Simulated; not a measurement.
# C2H5GeN: geometry relaxation

- system: C2H5GeN
- method: B3LYP/def2-SVP, RKS

The geometry comes from this level: PBE0-D4/def2-TZVP. Figures and captions count atoms from 1; the log counts them from 0 in places.

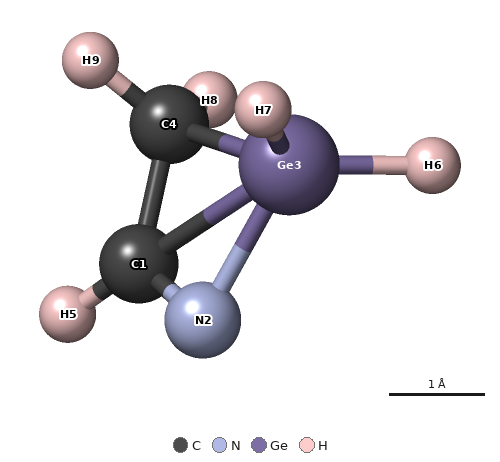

The input geometry (ball-and-stick view, seen at a tilt; atoms are numbered from 1 in the order of the input). Sticks mark near contacts.

**The input**
```yaml
crystal:
  periodic: [false, false, false]
  atoms:
    - {symbol: C, position_ang: [-0.186800, -0.549700, -1.075100]}
    - {symbol: N, position_ang: [1.035900, -0.182500, -1.141500]}
    - {symbol: Ge, position_ang: [0.903900, 0.560600, 0.613000]}
    - {symbol: C, position_ang: [-0.885400, -0.197100, 0.218500]}
    - {symbol: H, position_ang: [-0.675600, -1.079500, -1.903400]}
    - {symbol: H, position_ang: [1.056500, 2.089100, 0.684100]}
    - {symbol: H, position_ang: [1.776000, -0.127000, 1.676700]}
    - {symbol: H, position_ang: [-1.720500, 0.497400, 0.107000]}
    - {symbol: H, position_ang: [-1.215600, -1.057700, 0.803700]}
basis:
  gaussian: {orbitals: def2-SVP}
hamiltonian: {xc: {name: B3LYP}}
relax: {}
```

Run on 1 thread of Arm Neoverse V1, 24 GiB of memory available, shared host.

Launch command:
```bash
dft run in.yaml --threads 1 --pin off --max-ram 3480MiB --events-out events.jsonl --progress --plain --runs-dir runs
```

**The program's output**
```
The last accepted step is kept in runs//last_step.txt (removed where the run ends without a failure and the disk answers)
Functional definition: B3LYP
  name "B3LYP"
  parameter a0 = 0.2
  parameter ax = 0.72
  parameter ac = 0.81
  exchange = (1 - a0 - ax)*slater_x + ax*b88_x + a0*exact_x
  correlation = (1 - ac)*vwn_rpa_c + ac*lyp_c
1104 factors; integrals over basis functions are off by at most 3.2e-4 eV
mean field evaluation 1: about -60145.9020 eV, gradient 5.8e1 eV
mean field evaluation 2: about -60131.8975 eV, gradient 9.2e1 eV
mean field evaluation 4: about -60153.4288 eV, gradient 9.6e0 eV
mean field evaluation 8: about -60153.6565 eV, gradient 1.3e-1 eV
mean field evaluation 16: about -60153.6566 eV, gradient 1.7e-5 eV
mean field -60153.65657985 eV, -2210.6061056966 hartree, gradient 1.7e-5 eV, S^2 0.000000; 0 other end points of the search recorded, 0 dependent functions left out
the calculation of the forces begins
reference -60153.65681697 eV, -2210.6061144108 hartree; 28, 28 occupied and 71, 71 virtual orbitals, 1104 factors
relax step   1: F+E_penalty+E_count = -60153.65657985 eV  Δ(F+E_penalty+E_count) = +0.000e0 eV  max|allowed force component| = 4.657e-1 eV/Å  Δτ_max = 0.0000 Å  (26 SCF iters, accepted)
these checks for a lower state are left out or cut short: starts, cluster_reference, orbital_swaps, neighbouring_geometries, increment
1104 factors; integrals over basis functions are off by at most 3.2e-4 eV
mean field -60153.67051537 eV, -2210.6066178176 hartree, gradient 1.7e-5 eV, S^2 0.000000; 0 other end points of the search recorded, 0 dependent functions left out
the calculation of the forces begins
reference -60153.67075295 eV, -2210.6066265486 hartree; 28, 28 occupied and 71, 71 virtual orbitals, 1104 factors
relax step   2: F+E_penalty+E_count = -60153.67051537 eV  Δ(F+E_penalty+E_count) = -1.394e-2 eV  max|allowed force component| = 1.558e-1 eV/Å  Δτ_max = 0.0140 Å  (31 SCF iters, accepted)
these checks for a lower state are left out or cut short: starts, cluster_reference, orbital_swaps, neighbouring_geometries, increment
1104 factors; integrals over basis functions are off by at most 3.2e-4 eV
mean field -60153.67228918 eV, -2210.6066830038 hartree, gradient 1.7e-5 eV, S^2 0.000000; 0 other end points of the search recorded, 0 dependent functions left out
the calculation of the forces begins
reference -60153.67252694 eV, -2210.6066917413 hartree; 28, 28 occupied and 71, 71 virtual orbitals, 1104 factors
relax step   3: F+E_penalty+E_count = -60153.67228918 eV  Δ(F+E_penalty+E_count) = -1.774e-3 eV  max|allowed force component| = 2.389e-2 eV/Å  Δτ_max = 0.0060 Å  (32 SCF iters, accepted)
these checks for a lower state are left out or cut short: starts, cluster_reference, orbital_swaps, neighbouring_geometries, increment
1104 factors; integrals over basis functions are off by at most 3.2e-4 eV
mean field evaluation 32: about -60153.6723 eV, gradient 1.3e-1 eV
mean field -60153.67229919 eV, -2210.6066833715 hartree, gradient 5.8e-5 eV, S^2 0.000000; 0 other end points of the search recorded, 0 dependent functions left out
the calculation of the forces begins
reference -60153.67253695 eV, -2210.6066921092 hartree; 28, 28 occupied and 71, 71 virtual orbitals, 1104 factors
relax step   4: F+E_penalty+E_count = -60153.67229919 eV  Δ(F+E_penalty+E_count) = -1.001e-5 eV  max|allowed force component| = 1.567e-2 eV/Å  Δτ_max = 0.0011 Å  (22 SCF iters, accepted)
these checks for a lower state are left out or cut short: starts, cluster_reference, orbital_swaps, neighbouring_geometries, increment
1104 factors; integrals over basis functions are off by at most 3.2e-4 eV
mean field -60153.67230704 eV, -2210.6066836601 hartree, gradient 3.7e-5 eV, S^2 0.000000; 0 other end points of the search recorded, 0 dependent functions left out
the calculation of the forces begins
reference -60153.67254480 eV, -2210.6066923977 hartree; 28, 28 occupied and 71, 71 virtual orbitals, 1104 factors
relax step   5: F+E_penalty+E_count = -60153.67230704 eV  Δ(F+E_penalty+E_count) = -7.852e-6 eV  max|allowed force component| = 3.553e-3 eV/Å  Δτ_max = 0.0009 Å  (20 SCF iters, accepted)
```

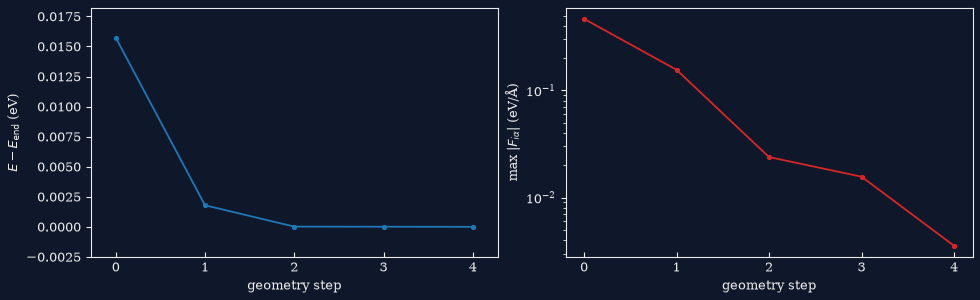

Progress of the relaxation, step by step (the first geometry is step 0 here and step 1 in the log).

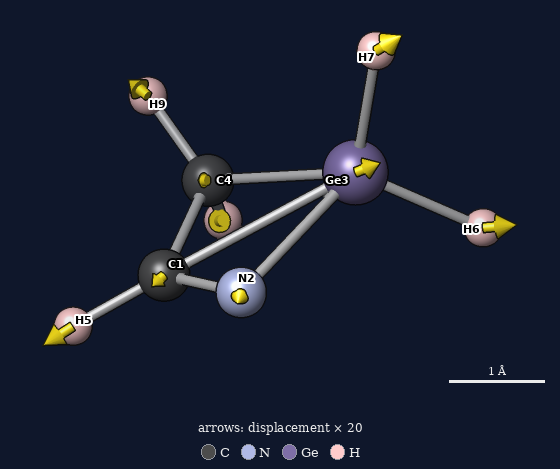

The starting structure with the displacements as yellow arrows, magnified 20 times (ball-and-stick view, seen at a tilt). The two geometries are laid on each other by the best rigid fit. The energy falls by 0.016 eV in 4 geometry steps. Largest force component: 0.47 eV/Å at the start, 0.0036 eV/Å at the end. The atom that moves furthest after the best rigid fit is H5 (0.020 Å). Largest moves by element: H 0.020 Å, Ge 0.015 Å, N 0.010 Å, C 0.010 Å. Distances before and after: C1–Ge3 2.296 → 2.320 Å, Ge3–C4 1.983 → 2.004 Å, N2–Ge3 1.910 → 1.929 Å, C1–H5 1.098 → 1.109 Å. (Atoms are counted from 1 in the order of the input.)

```
1104 factors; integrals over basis functions are off by at most 3.2e-4 eV
mean field -60153.67230704 eV, -2210.6066836601 hartree, gradient 3.7e-5 eV, S^2 0.000000; 1 other end points of the search recorded, 0 dependent functions left out
the calculation of the forces begins
reference -60153.67254480 eV, -2210.6066923977 hartree; 28, 28 occupied and 71, 71 virtual orbitals, 1104 factors
Total energy: -60153.67254480 eV, -2210.6066923977 hartree
Atom 0 at    -0.187292    -0.553706    -1.084020 Å, force     0.000253    -0.002747     0.001861 eV/Å
Atom 1 at     1.041349    -0.184310    -1.149437 Å, force    -0.000016     0.002706     0.003264 eV/Å
Atom 2 at     0.913897     0.567828     0.621928 Å, force    -0.000389    -0.002129    -0.003553 eV/Å
Atom 3 at    -0.892382    -0.199838     0.217446 Å, force    -0.000030     0.001185    -0.001300 eV/Å
Atom 4 at    -0.682014    -1.088862    -1.919409 Å, force    -0.001189     0.000762    -0.000024 eV/Å
Atom 5 at     1.068716     2.101713     0.691500 Å, force    -0.000230     0.000573     0.000010 eV/Å
Atom 6 at     1.790788    -0.122511     1.687808 Å, force     0.000236    -0.000372     0.000464 eV/Å
Atom 7 at    -1.736707     0.500223     0.107662 Å, force     0.000523    -0.000150    -0.000087 eV/Å
Atom 8 at    -1.227955    -1.066938     0.809523 Å, force     0.000843     0.000172    -0.000634 eV/Å
Dipole moment:    -0.348989     0.044972     0.353329 e Å
```

**Trajectory as extended XYZ (Å, eV, eV/Å), 5 frames, from step=1 to step=5**
```
9
Properties=species:S:1:pos:R:3:forces:R:3 step=1 energy=-60153.65658
C    -0.1868   -0.5497   -1.0751   -0.1738  -0.0812  -0.0529
N     1.0359   -0.1825   -1.1415    0.4657   0.0418  -0.2453
Ge    0.9039    0.5606    0.6130    0.2278   0.2074   0.3003
C    -0.8854   -0.1971    0.2185    0.0005   0.0060   0.0104
H    -0.6756   -1.0795   -1.9034   -0.1808  -0.1771  -0.2647
H     1.0565    2.0891    0.6841    0.0138   0.0943   0.0067
H     1.7760   -0.1270    1.6767    0.0564  -0.0382   0.0658
H    -1.7205    0.4974    0.1070   -0.2824   0.2128  -0.0171
H    -1.2156   -1.0577    0.8037   -0.1272  -0.2658   0.1969
9
Properties=species:S:1:pos:R:3:forces:R:3 step=2 energy=-60153.67051
C    -0.1876   -0.5526   -1.0807    0.0082  -0.0155  -0.0445
N     1.0401   -0.1828   -1.1454    0.0832  -0.0272  -0.1193
Ge    0.9104    0.5647    0.6176    0.0940   0.1006   0.1558
C    -0.8900   -0.1989    0.2179   -0.0344  -0.0058   0.0137
H    -0.6801   -1.0861   -1.9149   -0.0454  -0.0443  -0.0650
H     1.0652    2.0978    0.6892    0.0007   0.0135  -0.0011
H     1.7865   -0.1238    1.6843    0.0074  -0.0076   0.0081
H    -1.7319    0.4995    0.1072   -0.0777   0.0576  -0.0027
H    -1.2242   -1.0643    0.8078   -0.0361  -0.0712   0.0551
9
Properties=species:S:1:pos:R:3:forces:R:3 step=3 energy=-60153.67229
C    -0.1876   -0.5536   -1.0840    0.0239   0.0027   0.0043
N     1.0414   -0.1841   -1.1487   -0.0131  -0.0099  -0.0194
Ge    0.9141    0.5676    0.6213    0.0008   0.0072   0.0190
C    -0.8922   -0.1997    0.2176   -0.0124  -0.0004  -0.0004
H    -0.6817   -1.0888   -1.9195   -0.0026   0.0008  -0.0007
H     1.0685    2.1017    0.6913    0.0003  -0.0024  -0.0007
H     1.7906   -0.1227    1.6877   -0.0006   0.0012  -0.0019
H    -1.7367    0.5001    0.1079    0.0013   0.0008   0.0000
H    -1.2280   -1.0668    0.8095    0.0024   0.0000  -0.0002
9
Properties=species:S:1:pos:R:3:forces:R:3 step=4 energy=-60153.67230
C    -0.1871   -0.5545   -1.0836    0.0015   0.0157  -0.0048
N     1.0412   -0.1838   -1.1495   -0.0023  -0.0076   0.0012
Ge    0.9140    0.5677    0.6218   -0.0012   0.0034   0.0003
C    -0.8924   -0.1998    0.2175   -0.0003  -0.0080   0.0027
H    -0.6820   -1.0885   -1.9196   -0.0001  -0.0040   0.0021
H     1.0686    2.1016    0.6916    0.0001   0.0002   0.0002
H     1.7910   -0.1226    1.6877   -0.0004  -0.0005  -0.0004
H    -1.7368    0.5001    0.1072    0.0024   0.0001  -0.0012
H    -1.2281   -1.0666    0.8099    0.0002   0.0007   0.0000
9
Properties=species:S:1:pos:R:3:forces:R:3 step=5 energy=-60153.67231
C    -0.1873   -0.5537   -1.0840    0.0003  -0.0027   0.0019
N     1.0413   -0.1843   -1.1494    0.0000   0.0027   0.0033
Ge    0.9139    0.5678    0.6219   -0.0004  -0.0021  -0.0036
C    -0.8924   -0.1998    0.2174    0.0000   0.0012  -0.0013
H    -0.6820   -1.0889   -1.9194   -0.0012   0.0008   0.0000
H     1.0687    2.1017    0.6915   -0.0002   0.0006   0.0000
H     1.7908   -0.1225    1.6878    0.0002  -0.0004   0.0005
H    -1.7367    0.5002    0.1077    0.0005  -0.0001  -0.0001
H    -1.2280   -1.0669    0.8095    0.0008   0.0002  -0.0006
```

**Results in brief**

| quantity | value |
| --- | --- |
| outcome | converged |
| total energy | −2210.606692 hartree |
| basis functions | 99 |
| largest force | 0.004 eV/Å |
| SCF solution under orbital rotations | stable |
| dipole moment | 2.40 D |
| wall time | 26 s |
| peak memory | 0.22 GiB |
